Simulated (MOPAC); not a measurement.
**Geometry relaxation of CH₄F₂OSn**

System: CH₄F₂OSn, SMILES [CH3][Sn]([OH])([F])[F].
Method: MNDO, closed shell, COSMO solvent ethanol (MOPAC 23.2.5).

The geometry comes from this level: GFN2-xTB.

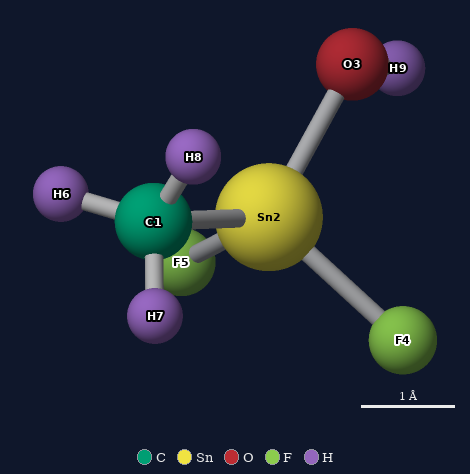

Fig. 1: The structure as given in the input (ball-and-stick view, seen at a tilt; atoms are numbered from 1 in the order of the input). Sticks mark near contacts. Bond lengths as drawn: C–H 1.08 Å, C–Sn 2.16 Å, F–Sn 1.96 Å, H–O 0.96 Å and O–Sn 1.94 Å.

Input file (ch4f2osn.mop)
```
MNDO GNORM=1 CYCLES=200 BFGS EPS=24.9 AUX(PRECISION=9) THREADS=1
job CH4F2OSn
[CH3][Sn]([OH])([F])[F]
C
Sn 1 r2
O 2 r3 1 a3
F 2 r4 3 a4 1 d4
F 2 r5 3 a5 4 d5
H 1 r6 2 a6 3 d6
H 1 r7 6 a7 2 d7
H 1 r8 6 a8 7 d8
H 3 r9 2 a9 4 d9

r2 2.156332
r3 1.935164
a3 119.221180
r4 1.959660
a4 103.577720
d4 -127.577420
r5 1.960663
a5 102.976080
d5 -105.100060
r6 1.084101
a6 107.227830
d6 88.718740
r7 1.084481
a7 111.543770
d7 -117.182310
r8 1.083710
a8 111.708930
d8 -125.832570
r9 0.959814
a9 114.198830
d9 56.419700
```

Machine: 1 thread of Arm Neoverse V1, 24 GiB of memory available, shared host.

Launch command:
```bash
mopac ch4f2osn.mop
```

What the program printed
```
MOPAC v23.2.5
MNDO CALCULATION RESULTS

 *  MNDO       - The MNDO Hamiltonian to be used
 *  EPS=24.9   - USE COSMO IMPLICIT SOLVATION MODEL
 *  BFGS       - USE THE BFGS GEOMETRY OPTIMIZER
 *  THREADS=1  - MULTI-THREADING NOT USED
 *  CYCLES=    - DO A MAXIMUM OF 200 STEPS
 *  GNORM      - EXIT WHEN GRADIENT NORM DROPS BELOW 1.000
 *  AUX        - OUTPUT AUXILIARY INFORMATION
MNDO GNORM=1 CYCLES=200 BFGS EPS=24.9 AUX(PRECISION=9) THREADS=1 SYMMETRY
 job CH4F2OSn
 [CH3][Sn]([OH])([F])[F]
  ATOM    CHEMICAL      BOND LENGTH      BOND ANGLE     TWIST ANGLE
 NUMBER    SYMBOL       (ANGSTROMS)      (DEGREES)       (DEGREES)
   (I)                     NA:I           NB:NA:I       NC:NB:NA:I       NA    NB    NC
     1       C          0.00000000       0.0000000       0.0000000        0     0     0
     2      Sn          2.15633200  *    0.0000000       0.0000000        1     0     0
     3       O          1.93516400  *  119.2211800  *    0.0000000        2     1     0
     4       F          1.95966000  *  103.5777200  * -127.5774200  *     2     3     1
     5       F          1.96066300  *  102.9760800  * -105.1000600  *     2     3     4
     6       H          1.08410100  *  107.2278300  *   88.7187400  *     1     2     3
     7       H          1.08448100  *  111.5437700  * -117.1823100  *     1     6     2
     8       H          1.08371000  *  111.7089300  * -125.8325700  *     1     6     7
     9       H          0.95981400  *  114.1988300  *   56.4197000  *     3     2     4

          CARTESIAN COORDINATES

    NO.       ATOM           X           Y           Z

     1         C          0.0000      0.0000      0.0000
     2        Sn          2.1563      0.0000      0.0000
     3         O          3.1010      1.6889      0.0000
     4         F          2.9456     -0.9686      1.5097
     5         F          2.9524     -0.9497     -1.5194
     6         H         -0.3211      0.0232     -1.0352
     7         H         -0.3222     -0.9086      0.4967
     8         H         -0.3176      0.8854      0.5381
     9         H          4.0553      1.6059     -0.0610

           Empirical Formula: C H4 O Sn F2  =     9 atoms

      MOLECULAR POINT GROUP   :   C1

      RHF CALCULATION, NO. OF DOUBLY OCCUPIED LEVELS = 16

          Geometry optimization using BFGS
 CYCLE:     1 TIME:   0.008 TIME LEFT:  2.00D  GRAD.:     9.861 HEAT: -133.6948
 CYCLE:     2 TIME:   0.016 TIME LEFT:  2.00D  GRAD.:     8.230 HEAT: -133.8846
 CYCLE:     3 TIME:   0.000 TIME LEFT:  2.00D  GRAD.:     2.731 HEAT: -134.0113
 CYCLE:     4 TIME:   0.016 TIME LEFT:  2.00D  GRAD.:     2.914 HEAT: -134.0881
 CYCLE:     5 TIME:   0.000 TIME LEFT:  2.00D  GRAD.:     1.171 HEAT: -134.0941
 TEST ON GRADIENT SATISFIED
PETERS TEST SATISFIED

 -------------------------------------------------------------------------------
 MNDO GNORM=1 CYCLES=200 BFGS EPS=24.9 AUX(PRECISION=9) THREADS=1 SYMMETRY
 job CH4F2OSn
 [CH3][Sn]([OH])([F])[F]

     PETERS TEST WAS SATISFIED IN BFGS OPTIMIZATION
     SCF FIELD WAS ACHIEVED

                              MNDO CALCULATION

          FINAL HEAT OF FORMATION =       -134.09910 KCAL/MOL =    -561.07064 KJ/MOL
          VAN DER WAALS AREA      =        124.71 SQUARE ANGSTROMS

          DIELECTRIC ENERGY       =         -0.75658 EV
          COSMO AREA              =        124.71 SQUARE ANGSTROMS
          COSMO VOLUME            =        114.45 CUBIC ANGSTROMS

          GRADIENT NORM           =          0.90337          =       0.30112 PER ATOM
          IONIZATION POTENTIAL    =         12.220305 EV
          HOMO LUMO ENERGIES (EV) =        -12.220 -1.815
          NO. OF FILLED LEVELS    =         16
          MOLECULAR WEIGHT        =        188.7288         POINT GROUP:  C1

          MOLECULAR DIMENSIONS (Angstroms)

            Atom       Atom       Distance
            H     9    H     7     5.08628
            H     6    F     4     3.68476
            F     5    H     8     3.56086

          SCF CALCULATIONS        =         13

          WALL-CLOCK TIME         =      0.062 SECONDS
          COMPUTATION TIME        =      0.063 SECONDS

  ATOM    CHEMICAL      BOND LENGTH      BOND ANGLE     TWIST ANGLE
 NUMBER    SYMBOL       (ANGSTROMS)      (DEGREES)       (DEGREES)
   (I)                     NA:I           NB:NA:I       NC:NB:NA:I       NA    NB    NC
     1       C          0.00000000       0.0000000       0.0000000        0     0     0
     2      Sn          2.13705128  *    0.0000000       0.0000000        1     0     0
     3       O          1.96966996  *  121.4365891  *    0.0000000        2     1     0
     4       F          1.90583120  *  100.0134726  * -131.6136851  *     2     3     1
     5       F          1.90584006  *  100.4456047  *  -96.4720368  *     2     3     4
     6       H          1.09768862  *  105.1019436  *   87.3796627  *     1     2     3
     7       H          1.09763355  *  113.3851368  * -114.9536896  *     1     6     2
     8       H          1.09787831  *  113.1918820  * -130.7434888  *     1     6     7
     9       H          0.93632629  *  114.7221657  *   53.1793811  *     3     2     4

                             CARTESIAN COORDINATES

   1    C        0.000000000     0.000000000     0.000000000
   2   Sn        2.137051281     0.000000000     0.000000000
   3    O        3.164341715     1.680557677     0.000000000
   4    F        3.027659267    -0.932805239     1.403169400
   5    F        3.025097092    -0.947819920    -1.394718032
   6    H       -0.285988785     0.048450506    -1.058670520
   7    H       -0.296852380    -0.936760068     0.489038494
   8    H       -0.288340054     0.894738917     0.567132313
   9    H        4.091708291     1.572632938    -0.071066165

           Empirical Formula: C H4 O Sn F2  =     9 atoms

      MOLECULAR POINT GROUP   :   C1

                  EIGENVALUES
 -42.38810 -40.39949 -38.66693 -31.57414 -19.06876 -16.87020 -15.55677 -15.17490
 -14.98517 -14.82053 -14.46356 -14.20143 -14.02768 -12.98861 -12.28154 -12.22031
  -1.81522   2.17619   2.22488   3.04558   3.51463   3.52036   4.70093   6.64088

              NET ATOMIC CHARGES AND DIPOLE CONTRIBUTIONS

  ATOM NO.   TYPE          CHARGE      No. of ELECS.   s-Pop       p-Pop
    1          C           0.199033        3.8010     1.25515     2.54582
    2         Sn           0.933529        3.0665     1.41778     1.64869
    3          O          -0.507763        6.5078     1.82218     4.68558
    4          F          -0.505752        7.5058     1.88676     5.61900
    5          F          -0.505326        7.5053     1.88673     5.61860
    6          H           0.061647        0.9384     0.93835
    7          H           0.061414        0.9386     0.93859
    8          H           0.062206        0.9378     0.93779
    9          H           0.201012        0.7990     0.79899
 DIPOLE           X         Y         Z       TOTAL
 POINT-CHG.    -9.140     1.992    -0.092     9.355
 HYBRID         2.529    -0.706    -0.058     2.626
 SUM           -6.612     1.286    -0.149     6.737

          ATOMIC ORBITAL ELECTRON POPULATIONS

     Atom    s        px        py        pz
    1  C   1.25515   0.59470   0.97574   0.97538
    2 Sn   1.41778   0.73789   0.48970   0.42110
    3  O   1.82218   1.22021   1.50631   1.95907
    4  F   1.88676   1.91015   1.89834   1.81050
    5  F   1.88673   1.91043   1.89586   1.81231
    6  H   0.93835
    7  H   0.93859
    8  H   0.93779
    9  H   0.79899

 *                    *
 * JOB ENDED NORMALLY *
 *                    *

 TOTAL JOB TIME:             0.06 SECONDS

 == MOPAC DONE ==
```

Trajectory as extended XYZ (Å, eV, eV/Å), 5 frames, from step=0 to step=4
```
9
Properties=species:S:1:pos:R:3 step=0 energy=-5.79755
C     0.0000    0.0000    0.0000
Sn    2.1222    0.0000    0.0000
O     3.0902    1.7098    0.0000
F     3.0007   -0.7739    1.4968
F     3.0558   -0.9612   -1.3425
H    -0.3215    0.0366   -1.0492
H    -0.3180   -0.9177    0.5125
H    -0.2831    0.9011    0.5613
H     4.0225    1.6416   -0.0362
9
Properties=species:S:1:pos:R:3 step=1 energy=-5.80578
C     0.0000    0.0000    0.0000
Sn    2.1228    0.0000    0.0000
O     3.1140    1.6999    0.0000
F     2.9371   -0.8755    1.4756
F     3.0503   -0.9851   -1.3286
H    -0.3144    0.0375   -1.0516
H    -0.3188   -0.9197    0.5093
H    -0.2836    0.9025    0.5597
H     4.0443    1.6203   -0.0457
9
Properties=species:S:1:pos:R:3 step=2 energy=-5.81128
C     0.0000    0.0000    0.0000
Sn    2.1283    0.0000    0.0000
O     3.1335    1.6936    0.0000
F     2.9812   -0.8964    1.4506
F     3.0290   -0.9815   -1.3634
H    -0.3047    0.0399   -1.0542
H    -0.3140   -0.9252    0.5020
H    -0.2891    0.9012    0.5590
H     4.0628    1.6041   -0.0687
9
Properties=species:S:1:pos:R:3 step=3 energy=-5.81461
C     0.0000    0.0000    0.0000
Sn    2.1373    0.0000    0.0000
O     3.1706    1.6773    0.0000
F     3.0483   -0.9476    1.3829
F     3.0111   -0.9406   -1.4115
H    -0.2915    0.0470   -1.0575
H    -0.2914   -0.9363    0.4930
H    -0.2892    0.8949    0.5665
H     4.0952    1.5639   -0.1022
9
Properties=species:S:1:pos:R:3 step=4 energy=-5.81487
C     0.0000    0.0000    0.0000
Sn    2.1370    0.0000    0.0000
O     3.1652    1.6801    0.0000
F     3.0312   -0.9350    1.3997
F     3.0230   -0.9462   -1.3975
H    -0.2848    0.0479   -1.0590
H    -0.2976   -0.9365    0.4891
H    -0.2900    0.8951    0.5658
H     4.0920    1.5713   -0.0779
```

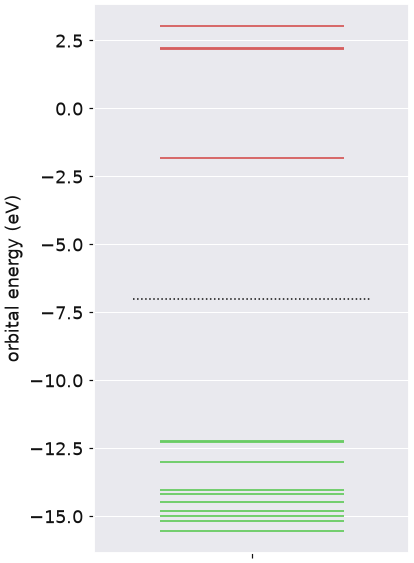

Fig. 2: Orbital energies near the frontier; the dotted line parts filled from empty levels, and levels within 0.02 eV of each other stand side by side. Highest filled −12.22 eV, lowest empty −1.82 eV, 10.40 eV apart.

Results in brief

| quantity | value |
| --- | --- |
| outcome | converged |
| heat of formation | −134.10 kcal/mol |
| basis functions | 24 |
| HOMO | −12.22 eV |
| LUMO | −1.81 eV |
| dipole moment | 6.74 D |
| peak memory | 0.074 GiB |

MOPAC's energies along a path are heats of formation.
